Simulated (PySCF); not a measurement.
```csv
atom,x (Å),y (Å),z (Å)
N,-2.4033,1.4604,1.9164
C,-1.6446,1.0283,1.1744
C,-0.7065,0.4962,0.2588
C,0.4609,1.3106,-0.1752
C,1.5292,0.5478,-0.3603
C,1.2821,-0.8957,-0.0221
C,-0.1934,-0.9394,0.3238
C,-1.1519,-0.5498,-0.7488
H,0.3899,2.3749,-0.3121
H,2.4904,0.8841,-0.7080
H,1.9007,-1.2038,0.8249
H,1.5230,-1.5511,-0.8622
H,-0.5233,-1.6107,1.1025
H,-0.7884,-0.4387,-1.7599
H,-2.1693,-0.9051,-0.6742
```

Geometry: GFN2-xTB.

Computed with PBE0/pcSseg-1, SCF density, gas phase, non-relativistic (PySCF 2.14.0).

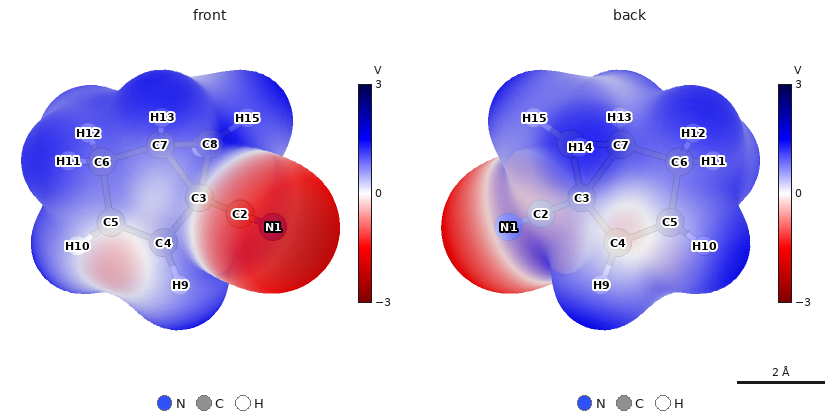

C$_{7}$H$_{7}$N. The molecular electrostatic potential painted on the density surface at 0.004 e/bohr³, seen from the front and from behind; the colour scale runs from red (negative) to blue (positive).

Which sites attract a positive test charge, and which a negative one?

A positive charge is drawn to the negative regions and a negative charge to the positive ones. The most negative region (about −2.2 V) lies over N1, the most positive (about +1.5 V) over the C and H atoms. N1 is a likely acceptor of a hydrogen bond.

What dipole moment does the calculation give?

Its dipole moment is 4.60 D.

The PBE0/pcSseg-1 NMR shielding run behind this (15 atoms in its input) took 29 s (wall time) on one thread of Arm Neoverse V1, with a peak memory of 0.81 GiB. The host was shared, so the time is rough.
